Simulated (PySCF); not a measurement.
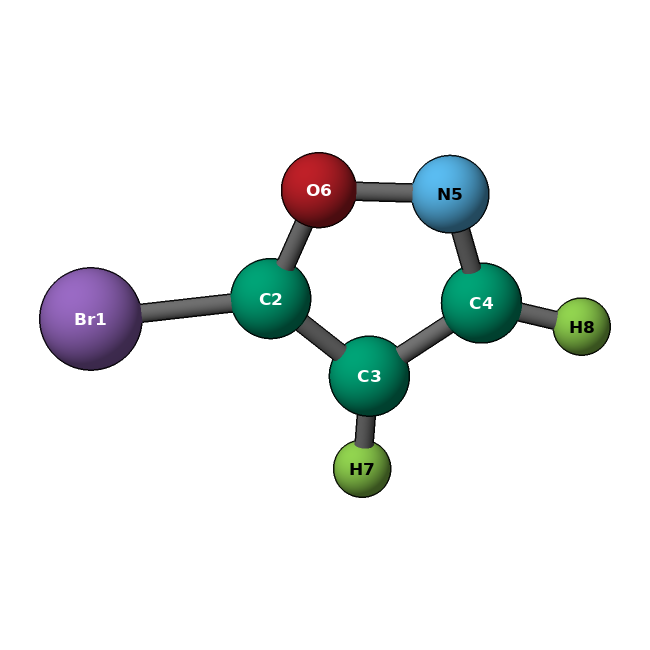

The questions are on Mulliken charges. Computed geometry: GFN2-xTB optimisation. No frequency run is at hand to confirm it as a minimum. Properties computed with PBE0/pcSseg-1, gas phase (PySCF 2.14.0).

Which atom carries the highest charge (most positive or least negative)?

Answer. C2 (0.28 e).

And the lowest?

Answer. O6 (−0.27 e).

List the Mulliken charges.

| atom | value (e) |
| --- | --- |
| Br1 | −0.03 |
| C2 | 0.28 |
| C3 | −0.23 |
| C4 | 0.15 |
| N5 | −0.13 |
| O6 | −0.27 |
| H7 | 0.11 |
| H8 | 0.11 |

Mulliken values depend strongly on the basis set and can even reverse the polarity of a bond. The geometry is semi-empirical. Around Br such bond lengths and angles can be off by a tenth of an ångström or more and by several degrees, and values that hang on the shape move with them.

Timing: the PBE0/pcSseg-1 NMR shielding run behind this (8 atoms in its input) took 9.5 s (wall time) on one thread of Arm Neoverse V2, with a peak memory of 0.69 GiB. The host was shared with other jobs, which can slow a run.
